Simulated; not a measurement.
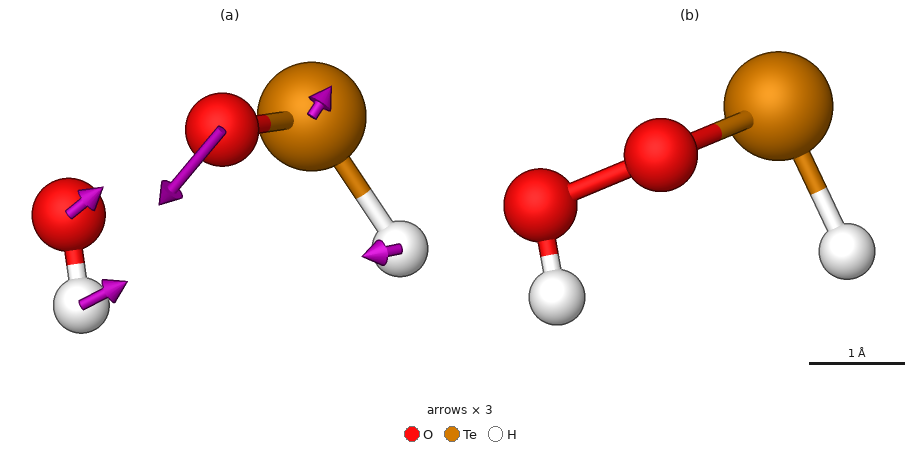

The structure of H$_{2}$TeO$_{2}$ before (left) and after (right) a relaxation, at one scale. The purple arrows give the displacements, magnified 3 times.

A ball-and-stick model, seen at a tilt.

These are results of RKS PBE-D4/def2-SVP, not measurements. Settings: force threshold 0.03 eV/Å; at most 250 steps.

Summarise the run.

An O atom moves most after the best rigid fit: 0.38 Å. By element the largest moves are O 0.38 Å, H 0.19 Å, Te 0.13 Å. Near-neighbour distances that change, for instance: O–O 1.949 → 1.439 Å, O–Te 1.949 → 2.068 Å, H–O 0.962 → 0.983 Å, H–Te 1.690 → 1.696 Å. New bonds form: O–O (1.95 → 1.44 Å). Bond angles that change, for instance: O–Te–H 109.3° → 95.2°. After 7 accepted moves (8 points after the start) the energy has fallen by 1.109 eV. The largest force component goes from 2.2 to 0.0079 eV/Å. The line search rejected the trial step at point 3 of the run, counted from 0.

Cost: the run behind this (5 atoms in its input) took 13 s of wall time on 2 threads of Intel Xeon Platinum 8259CL. Command: `dft run in.yaml --threads 2 --pin off --events-out ev --progress --plain --max-ram 4352MiB`. The host was shared, so the time is rough. The program was a development build.
